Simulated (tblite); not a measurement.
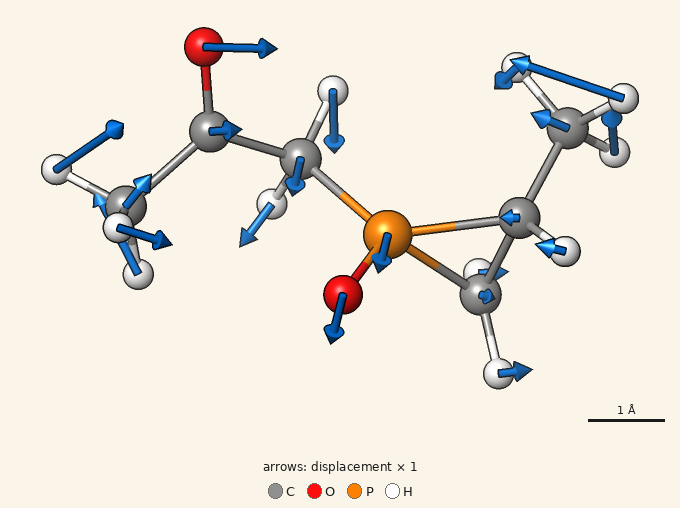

This is a relaxation of C$_{6}$H$_{11}$O$_{2}$P. The starting structure is drawn; blue arrows show the displacements, at their true length. The two geometries are superimposed by the best rigid fit.

A ball-and-stick model, seen face on.

These are results of tblite 0.8.0, GFN2-xTB geometry optimisation, gas phase, not measurements. 

Which element moves most?

Hydrogen: up to 1.78 Å, against 1.08 Å for oxygen.

What happened in the run?

After 197 geometry steps the energy has fallen by 71.7 kJ/mol. The largest move after the best rigid fit is that of an H atom, 1.78 Å. Largest moves by element: H 1.78 Å, O 1.08 Å, C 0.67 Å, P 0.64 Å. Among the contacts that change: C–C 1.487 → 1.570 Å, C–P 1.792 → 1.842 Å, C–H 1.135 → 1.090 Å, C–P 1.771 → 1.808 Å. Bond angles that change, for instance: C–C–P 112.6° → 103.3°, C–P–C 122.9° → 114.3°, C–C–H 105.6° → 112.8°. Among other motions, torsion angles change about C–C by about 55°, C–P by about 45°, C–C by about 40°. The run took 1.2 s on 1 thread of Intel(R) Xeon(R) 6975P-C, with other jobs on the host.
